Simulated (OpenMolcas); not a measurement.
**BH2SeF (SMILES FB[SeH]), run twice**

Wanted: the energy of BH2SeF, FNO-MP2/def-SVP (Cholesky decomposition, virtual fraction 0.6).

The results are computed with OpenMolcas 26.06.

8 further runs of the same task are left out: 3 that didn't finish, 5 set aside as unsound or not needed.

## Step 1: Starting point

The species is BH2SeF (5 atoms), meant as a singlet with charge 0. SMILES: `FB[SeH]`. The coordinates come from a PBE0-D4/def2-TZVP relaxation. This is one conformer, not always the lowest.

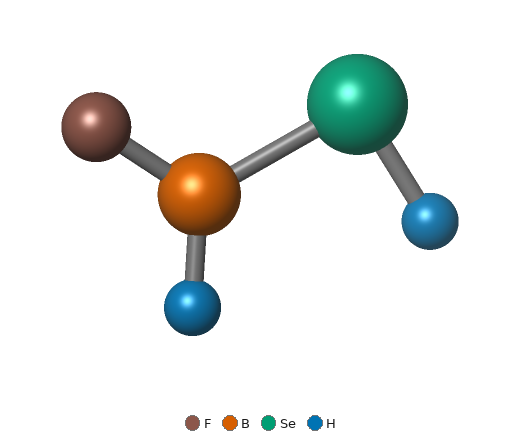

The structure, seen from a chosen angle (fluorine brown, boron orange, selenium teal, hydrogen blue).

## Step 2: The input as first written

File calc.input:

```
&gateway
  coord
  5
  angstrom
  F        0.638000       1.885000      -0.521400
  B       -0.277500      -0.532200       0.087000
  Se       1.102200       0.780000       0.426200
  H       -1.106900      -0.379300      -0.757500
  H        0.618000       1.685000      -0.621400
  basis
  def-SVP
  group
  NoSym

&seward
  medium

&scf
  iterations
  76
  prorbitals
  1 1

&mbpt2
  fnomp2
  0.6
  domp2
  frozen
  11
```

On the command line:

```sh
$ export MOLCAS_MEM=1860
$ pymolcas calc.input > calc.log
```

The program printed:

```text
--- Start Module: gateway ---
[...]
--- Stop Module: gateway /rc=_RC_ALL_IS_WELL_ ---
[...]
      Basis functions           70
[...]
--- Start Module: scf ---
[...]
       Convergence after  16 Iterations
[...]
::    Total SCF energy                              -2516.9913048029
[...]
      Total spin, S                                     0.0000000000
[...]
      Total electronic charge=   50.000000
      Total            charge=   -0.000000
[...]
      Dipole Moment (debye):
      Origin of the operator (angstrom)=    0.8635    0.8362    0.2119
                   X=  2.9529E-01               Y=  4.2494E+00               Z= -2.1436E+00           Total=  4.7686E+00
      Quadrupole Moment (debye*angstrom):
[...]
--- Stop Module: scf /rc=_RC_ALL_IS_WELL_ ---
[...]
--- Start Module: mbpt2 ---
[...]
WARNING!
Default frozen orbitals as non valence orbitals is overwritten by user input.
Default values:  16
[...]
       Reference weight ( Cref**2 )         =        0.88859
::    Total MBPT2 energy                            -2517.4074558997
[...]
--- Stop Module: mbpt2 /rc=_RC_ALL_IS_WELL_ ---
[...]
```

It took 4.8 s on 1 thread of Arm Neoverse V1, shared host; peak memory 0.26 GiB.

## Step 3: What went wrong

It ran to the end. The result can't be trusted all the same.

What is wrong: two atoms lie on top of or far too near each other. As the program read them, the closest atoms are 0.22 Å apart, against 1.19 Å in the sound input.

## Step 4: Second attempt

File calc.inp:

```
&GATEWAY
  Coord
  5
  angstrom
  F       -0.285900      -1.627200       0.824300
  B       -0.277500      -0.532200       0.087000
  Se       1.102200       0.780000       0.426200
  H       -1.106900      -0.379300      -0.757500
  H        0.618000       1.685000      -0.621400
  Basis
  def-SVP
  Group
  NoSym

&SEWARD
  Medium

&SCF
  PrOrbitals
  1 1

&MBPT2
  FNOMP2
  0.6
  DoMP2
  Frozen
  11
```

On the command line:

```sh
$ export MOLCAS_MEM=1860
$ pymolcas calc.inp > calc.log
```

The program printed:

```text
--- Start Module: gateway ---
[...]
--- Stop Module: gateway /rc=_RC_ALL_IS_WELL_ ---
[...]
      Basis functions           70
[...]
--- Start Module: scf ---
[...]
       Convergence after  11 Iterations
[...]
::    Total SCF energy                              -2524.8090035066
[...]
      Total spin, S                                     0.0000000000
[...]
      Total electronic charge=   50.000000
      Total            charge=   -0.000000
[...]
      Dipole Moment (debye):
      Origin of the operator (angstrom)=    0.7067    0.2401    0.4403
                   X= -5.2199E-01               Y=  9.6368E-01               Z= -1.1214E+00           Total=  1.5680E+00
      Quadrupole Moment (debye*angstrom):
[...]
--- Stop Module: scf /rc=_RC_ALL_IS_WELL_ ---
[...]
--- Start Module: mbpt2 ---
[...]
WARNING!
Default frozen orbitals as non valence orbitals is overwritten by user input.
Default values:  16
[...]
       Reference weight ( Cref**2 )         =        0.88921
::    Total MBPT2 energy                            -2525.2615552700
[...]
--- Stop Module: mbpt2 /rc=_RC_ALL_IS_WELL_ ---
[...]
```

Run time: 3.9 s. Hardware: 1 thread of Arm Neoverse V1, shared host; peak memory 0.26 GiB.

## Step 5: Outcome

At FNO-MP2/def-SVP (Cholesky decomposition, virtual fraction 0.6):

```
                                    quantity           value
                                total energy  -2525.26156 Eh
          dipole moment (mean-field density)          1.57 D
         HOMO energy (Hartree–Fock orbitals)       -10.22 eV
         LUMO energy (Hartree–Fock orbitals)         2.96 eV
       HOMO–LUMO gap (Hartree–Fock orbitals)        13.18 eV
correlation energy (11 core orbitals frozen)      -452.6 mEh
```

**Reading.** The first attempt's energy was +213.721 eV off this one. Mulliken charges of the mean-field density run from -0.22 on F1 to +0.46 on B2; they depend strongly on the basis.
